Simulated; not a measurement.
# Layer-resolved density of states of Mo₂CS₂ MXene under TiGe₂N₄

The density of states of Mo₂CS₂ MXene under TiGe₂N₄, projected onto the atoms of each layer (PBE-D3(BJ), 18 × 18 k-points in the plane). Symbols along the top name the layers, the dashed line is the Fermi level. The brightest or darkest 1 % of values share one colour.

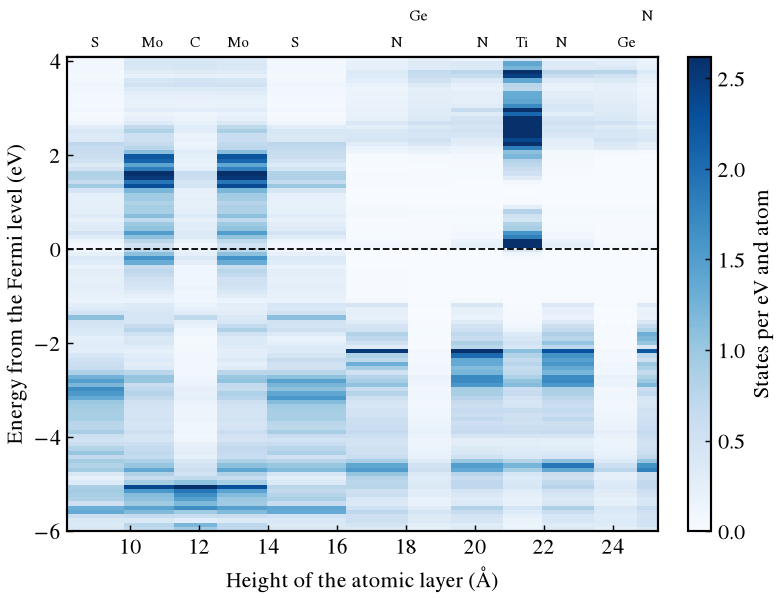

Within 1 eV of the Fermi level several layers, among them the Mo one at 10.7 Å, have the most states, 0.86 per eV and atom, and several layers, among them the Ge one at 24.4 Å, the fewest, 0.02. Only some of the empty bands were computed, so the map stops below the last of them and may lack states near its top. Both sheets share one cell in the plane, so at least one of them is strained.

Measured cost: 65 s on 4 threads of Intel Xeon Platinum 8375C at 2.90GHz (Ice Lake), shared host (SCF, bands and DOS, PBE-D3(BJ), TiGe2Mo2CS2N4, 12 atoms, k-mesh 18×18×1, cutoff 420 eV).
